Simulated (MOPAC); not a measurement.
## Molecular dynamics of C2H7BO2Si (part 1 of 2)

- system: C2H7BO2Si
- method: PM7, closed shell, dispersion built in, COSMO solvent benzene (MOPAC 23.2.5)

The geometry: force field.

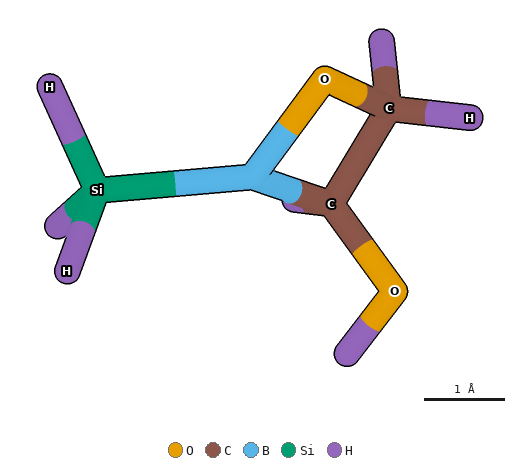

*The starting structure (stick view, seen at a tilt).*

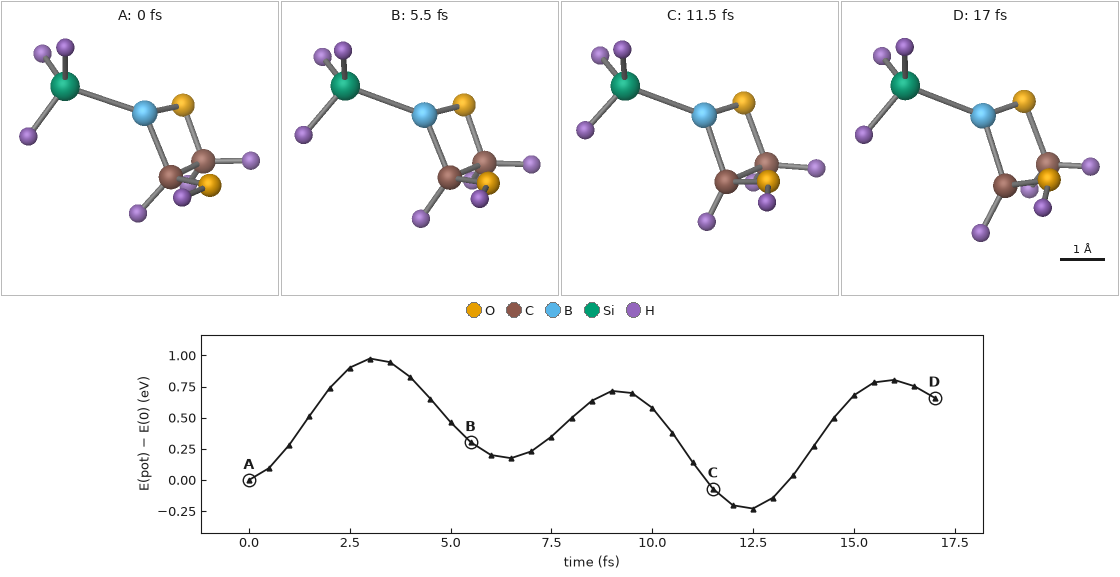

*Frames of the molecular dynamics (ball-and-stick, seen at an oblique angle) above the curves, on which the letters mark them.*

The trajectory kept here has 35 frames over 17 fs. The potential energy ends 0.661 eV above its first value. After an unweighted best fit of the last frame on the first, the root-mean-square displacement is 0.24 Å, and H8 has moved furthest (0.45 Å).

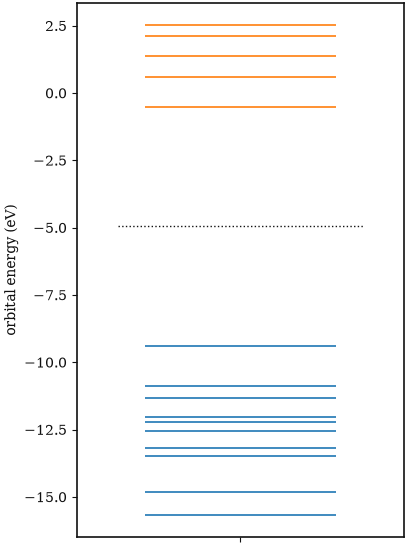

*Orbital energies near the frontier; the dotted line parts filled from empty levels, and levels within 0.02 eV of each other stand side by side.*

Highest filled −9.39 eV, lowest empty −0.51 eV, 8.88 eV apart.

These pictures come from the run below.

## Input (job.py)
```python
from ase.calculators.mopac import MOPAC
import numpy as np
from ase import units
from ase.md.velocitydistribution import MaxwellBoltzmannDistribution, Stationary, ZeroRotation
from ase.md.verlet import VelocityVerlet
from ase import Atoms

atoms = Atoms(
    ['O', 'C', 'C', 'O', 'B', 'Si', 'H', 'H', 'H', 'H', 'H', 'H', 'H'],
    positions=[
        [-0.622200, -1.442900, -1.490300],
        [0.207000, -0.486400, -0.912400],
        [1.355500, -1.152600, -0.336800],
        [1.057900, -0.887200, 0.976900],
        [-0.229000, -0.122500, 0.566900],
        [-1.006300, 1.535600, 1.280000],
        [-1.378500, -0.854100, -1.887700],
        [0.497300, 0.407300, -1.562000],
        [1.435800, -2.231600, -0.478800],
        [2.344800, -0.628900, -0.530200],
        [-0.161000, 2.046400, 2.376300],
        [-1.084100, 2.518400, 0.216100],
        [-2.396700, 1.263800, 1.796700],
    ],
)
mopac = MOPAC(label="job", method="PM7", task="1SCF GRADIENTS EPS=2.27 AUX(PRECISION=6) THREADS=1")
atoms.calc = mopac
MaxwellBoltzmannDistribution(atoms, temperature_K=1200, rng=np.random.default_rng(920))
Stationary(atoms)
ZeroRotation(atoms)
dyn = VelocityVerlet(atoms, timestep=0.5 * units.fs, trajectory="opt.traj", logfile="-")
dyn.run(34)
e = atoms.get_potential_energy()
print("energy / eV: %.6f" % e)
print("forces (eV/A):")
for sym, f in zip(atoms.get_chemical_symbols(), atoms.get_forces()):
    print(f"{sym:2s} {f[0]:10.5f} {f[1]:10.5f} {f[2]:10.5f}")
print("dipole (e A):", atoms.get_dipole_moment().round(4))
homo, lumo = mopac.get_homo_lumo_levels()
print(f"HOMO {homo:.3f} eV, LUMO {lumo:.3f} eV, gap {lumo - homo:.3f} eV")
print("final positions (A):")
for atom in atoms:
    print(f"{atom.symbol:2s} {atom.x:11.6f} {atom.y:11.6f} {atom.z:11.6f}")
```

Run as:
```bash
export ASE_MOPAC_COMMAND="mopac PREFIX.mop > /dev/null 2>&1"
python job.py
```

## Output
```
DeprecationWarning: Use thermalize_momenta
Time[ps]      Etot[eV]     Epot[eV]     Ekin[eV]    T[K]
0.0000          -0.6868      -2.5673       1.8805  1119.1
0.0005          -0.6852      -2.4708       1.7856  1062.6
0.0010          -0.6823      -2.2852       1.6029   953.9
0.0015          -0.6786      -2.0533       1.3747   818.1
0.0020          -0.6761      -1.8297       1.1535   686.5
0.0025          -0.6755      -1.6649       0.9894   588.8
0.0030          -0.6748      -1.5916       0.9167   545.5
0.0035          -0.6749      -1.6209       0.9460   563.0
0.0040          -0.6768      -1.7398       1.0630   632.6
0.0045          -0.6792      -1.9142       1.2350   735.0
0.0050          -0.6820      -2.1027       1.4208   845.5
0.0055          -0.6829      -2.2631       1.5802   940.4
0.0060          -0.6842      -2.3660       1.6818  1000.9
0.0065          -0.6845      -2.3915       1.7070  1015.8
0.0070          -0.6838      -2.3372       1.6533   983.9
0.0075          -0.6825      -2.2186       1.5362   914.2
0.0080          -0.6808      -2.0687       1.3880   826.0
0.0085          -0.6782      -1.9312       1.2530   745.6
0.0090          -0.6746      -1.8516       1.1769   700.4
0.0095          -0.6755      -1.8686       1.1931   710.0
0.0100          -0.6766      -1.9871       1.3105   779.9
0.0105          -0.6792      -2.1870       1.5079   897.3
0.0110          -0.6834      -2.4229       1.7395  1035.2
0.0115          -0.6872      -2.6351       1.9479  1159.2
0.0120          -0.6885      -2.7695       2.0810  1238.4
0.0125          -0.6894      -2.7960       2.1066  1253.6
0.0130          -0.6884      -2.7078       2.0194  1201.8
0.0135          -0.6861      -2.5277       1.8416  1096.0
0.0140          -0.6827      -2.2976       1.6149   961.0
0.0145          -0.6795      -2.0686       1.3891   826.7
0.0150          -0.6778      -1.8872       1.2095   719.8
0.0155          -0.6780      -1.7833       1.1053   657.8
0.0160          -0.6790      -1.7632       1.0842   645.2
0.0165          -0.6807      -1.8136       1.1329   674.2
0.0170          -0.6826      -1.9060       1.2234   728.0
energy / eV: -1.905953
forces (eV/A):
O     1.11759    1.30684    0.75935
C     1.03252   -0.89067    0.27631
C    -1.55570    4.71433   -0.29550
O     2.77647   -1.44458   -1.17785
B    -1.51508    1.67664   -2.59534
Si   -0.64124   -0.08443   -0.87191
H    -0.83052   -0.00332   -0.97088
H     0.06014   -1.77501    2.79603
H     0.62563   -1.21162    0.12965
H    -2.16022   -1.75772    1.04823
H     0.37897    0.32165    0.65808
H     0.11195   -0.75383    0.47322
H     0.59950   -0.09828   -0.22938
dipole (e A): [ 0.1982  0.2359 -0.6556]
HOMO -9.388 eV, LUMO -0.509 eV, gap 8.878 eV
final positions (A):
O    -0.661027   -1.451666   -1.356521
C     0.194749   -0.335060   -1.090244
C     1.511186   -1.233939   -0.372543
O     0.900230   -0.938990    1.026445
B    -0.006848   -0.053111    0.582800
Si   -1.039517    1.524955    1.296456
H    -1.157380   -1.275254   -2.131077
H     0.304179    0.379868   -2.078506
H     1.331212   -2.219768   -0.638135
H     2.527444   -0.621609   -0.600868
H    -0.211497    2.061455    2.312413
H    -1.176542    2.602187    0.253429
H    -2.407049    1.273905    1.819457
```

## Trajectory as extended XYZ (Å, eV, eV/Å), 35 frames, from step=0 to step=34
```
13
Properties=species:S:1:pos:R:3 step=0 time_fs=0.0 energy=-2.56726
O    -0.6222   -1.4429   -1.4903
C     0.2070   -0.4864   -0.9124
C     1.3555   -1.1526   -0.3368
O     1.0579   -0.8872    0.9769
B    -0.2290   -0.1225    0.5669
Si   -1.0063    1.5356    1.2800
H    -1.3785   -0.8541   -1.8877
H     0.4973    0.4073   -1.5620
H     1.4358   -2.2316   -0.4788
H     2.3448   -0.6289   -0.5302
H    -0.1610    2.0464    2.3763
H    -1.0841    2.5184    0.2161
H    -2.3967    1.2638    1.7967
13
Properties=species:S:1:pos:R:3 step=1 time_fs=0.5 energy=-2.47081
O    -0.6208   -1.4391   -1.4845
C     0.2046   -0.4878   -0.9095
C     1.3500   -1.1553   -0.3405
O     1.0571   -0.8909    0.9744
B    -0.2272   -0.1204    0.5623
Si   -1.0068    1.5352    1.2808
H    -1.3604   -0.8925   -1.8849
H     0.5251    0.4283   -1.5830
H     1.4547   -2.1991   -0.4721
H     2.3767   -0.6280   -0.5178
H    -0.1667    2.0448    2.3641
H    -1.0926    2.5337    0.2138
H    -2.3999    1.2698    1.7940
13
Properties=species:S:1:pos:R:3 step=2 time_fs=1.0 energy=-2.28519
O    -0.6196   -1.4351   -1.4788
C     0.2020   -0.4887   -0.9073
C     1.3454   -1.1580   -0.3443
O     1.0559   -0.8943    0.9724
B    -0.2249   -0.1185    0.5581
Si   -1.0074    1.5348    1.2817
H    -1.3429   -0.9327   -1.8828
H     0.5509    0.4461   -1.6032
H     1.4741   -2.1697   -0.4664
H     2.4065   -0.6287   -0.5057
H    -0.1726    2.0431    2.3516
H    -1.1011    2.5486    0.2117
H    -2.4011    1.2761    1.7906
13
Properties=species:S:1:pos:R:3 step=3 time_fs=1.5 energy=-2.05325
O    -0.6184   -1.4312   -1.4732
C     0.1992   -0.4888   -0.9058
C     1.3418   -1.1606   -0.3482
O     1.0543   -0.8975    0.9709
B    -0.2221   -0.1167    0.5542
Si   -1.0081    1.5343    1.2826
H    -1.3274   -0.9735   -1.8820
H     0.5740    0.4596   -1.6216
H     1.4942   -2.1454   -0.4621
H     2.4329   -0.6315   -0.4940
H    -0.1784    2.0416    2.3394
H    -1.1094    2.5628    0.2102
H    -2.4002    1.2828    1.7866
13
Properties=species:S:1:pos:R:3 step=4 time_fs=2.0 energy=-1.82965
O    -0.6173   -1.4273   -1.4678
C     0.1964   -0.4882   -0.9052
C     1.3393   -1.1630   -0.3521
O     1.0523   -0.9005    0.9699
B    -0.2188   -0.1150    0.5508
Si   -1.0089    1.5339    1.2835
H    -1.3153   -1.0138   -1.8835
H     0.5940    0.4681   -1.6376
H     1.5152   -2.1278   -0.4595
H     2.4550   -0.6363   -0.4828
H    -0.1838    2.0403    2.3278
H    -1.1175    2.5759    0.2097
H    -2.3975    1.2897    1.7819
13
Properties=species:S:1:pos:R:3 step=5 time_fs=2.5 energy=-1.66491
O    -0.6161   -1.4237   -1.4623
C     0.1934   -0.4867   -0.9054
C     1.3379   -1.1651   -0.3560
O     1.0500   -0.9031    0.9694
B    -0.2150   -0.1134    0.5478
Si   -1.0098    1.5335    1.2843
H    -1.3078   -1.0528   -1.8880
H     0.6105    0.4711   -1.6506
H     1.5371   -2.1180   -0.4588
H     2.4718   -0.6433   -0.4721
H    -0.1885    2.0396    2.3174
H    -1.1252    2.5876    0.2104
H    -2.3932    1.2968    1.7768
13
Properties=species:S:1:pos:R:3 step=6 time_fs=3.0 energy=-1.59156
O    -0.6149   -1.4202   -1.4570
C     0.1906   -0.4843   -0.9065
C     1.3377   -1.1668   -0.3597
O     1.0473   -0.9055    0.9694
B    -0.2108   -0.1119    0.5452
Si   -1.0108    1.5331    1.2851
H    -1.3057   -1.0899   -1.8960
H     0.6232    0.4683   -1.6603
H     1.5598   -2.1165   -0.4602
H     2.4829   -0.6523   -0.4621
H    -0.1920    2.0395    2.3084
H    -1.1327    2.5975    0.2124
H    -2.3875    1.3040    1.7713
13
Properties=species:S:1:pos:R:3 step=7 time_fs=3.5 energy=-1.62091
O    -0.6135   -1.4171   -1.4516
C     0.1878   -0.4810   -0.9085
C     1.3388   -1.1681   -0.3634
O     1.0441   -0.9077    0.9699
B    -0.2061   -0.1104    0.5431
Si   -1.0119    1.5328    1.2857
H    -1.3093   -1.1250   -1.9077
H     0.6319    0.4596   -1.6665
H     1.5833   -2.1231   -0.4636
H     2.4880   -0.6631   -0.4528
H    -0.1943    2.0403    2.3013
H    -1.1397    2.6055    0.2160
H    -2.3808    1.3111    1.7657
13
Properties=species:S:1:pos:R:3 step=8 time_fs=4.0 energy=-1.73983
O    -0.6121   -1.4142   -1.4462
C     0.1851   -0.4768   -0.9114
C     1.3409   -1.1691   -0.3669
O     1.0406   -0.9096    0.9708
B    -0.2011   -0.1090    0.5415
Si   -1.0132    1.5324    1.2863
H    -1.3182   -1.1580   -1.9230
H     0.6364    0.4454   -1.6692
H     1.6071   -2.1371   -0.4690
H     2.4870   -0.6757   -0.4445
H    -0.1950    2.0420    2.2962
H    -1.1463    2.6115    0.2212
H    -2.3735    1.3181    1.7599
13
Properties=species:S:1:pos:R:3 step=9 time_fs=4.5 energy=-1.91422
O    -0.6107   -1.4116   -1.4409
C     0.1827   -0.4718   -0.9151
C     1.3443   -1.1698   -0.3702
O     1.0368   -0.9113    0.9720
B    -0.1956   -0.1077    0.5403
Si   -1.0145    1.5321    1.2867
H    -1.3316   -1.1888   -1.9415
H     0.6368    0.4259   -1.6687
H     1.6308   -2.1571   -0.4763
H     2.4801   -0.6896   -0.4371
H    -0.1941    2.0447    2.2934
H    -1.1524    2.6153    0.2279
H    -2.3661    1.3248    1.7544
13
Properties=species:S:1:pos:R:3 step=10 time_fs=5.0 energy=-2.10273
O    -0.6093   -1.4094   -1.4357
C     0.1805   -0.4661   -0.9198
C     1.3487   -1.1703   -0.3733
O     1.0326   -0.9127    0.9736
B    -0.1898   -0.1063    0.5397
Si   -1.0159    1.5318    1.2871
H    -1.3483   -1.2178   -1.9625
H     0.6332    0.4018   -1.6653
H     1.6536   -2.1815   -0.4850
H     2.4679   -0.7046   -0.4310
H    -0.1916    2.0484    2.2927
H    -1.1580    2.6171    0.2362
H    -2.3590    1.3311    1.7492
13
Properties=species:S:1:pos:R:3 step=11 time_fs=5.5 energy=-2.26311
O    -0.6080   -1.4075   -1.4306
C     0.1786   -0.4596   -0.9252
C     1.3542   -1.1708   -0.3761
O     1.0281   -0.9140    0.9754
B    -0.1836   -0.1050    0.5395
Si   -1.0173    1.5316    1.2872
H    -1.3669   -1.2448   -1.9849
H     0.6257    0.3741   -1.6596
H     1.6748   -2.2085   -0.4951
H     2.4510   -0.7202   -0.4262
H    -0.1876    2.0529    2.2942
H    -1.1631    2.6168    0.2458
H    -2.3527    1.3369    1.7446
13
Properties=species:S:1:pos:R:3 step=12 time_fs=6.0 energy=-2.36601
O    -0.6070   -1.4059   -1.4257
C     0.1769   -0.4526   -0.9313
C     1.3606   -1.1715   -0.3787
O     1.0232   -0.9151    0.9775
B    -0.1771   -0.1038    0.5398
Si   -1.0188    1.5314    1.2873
H    -1.3858   -1.2699   -2.0078
H     0.6147    0.3437   -1.6524
H     1.6937   -2.2365   -0.5060
H     2.4303   -0.7359   -0.4229
H    -0.1822    2.0582    2.2976
H    -1.1676    2.6147    0.2566
H    -2.3476    1.3420    1.7406
```

Cost: the MOPAC run behind this (13 atoms in its input) needed 2.9 s on one thread of Arm Neoverse N1. The host was shared, so the time is rough.
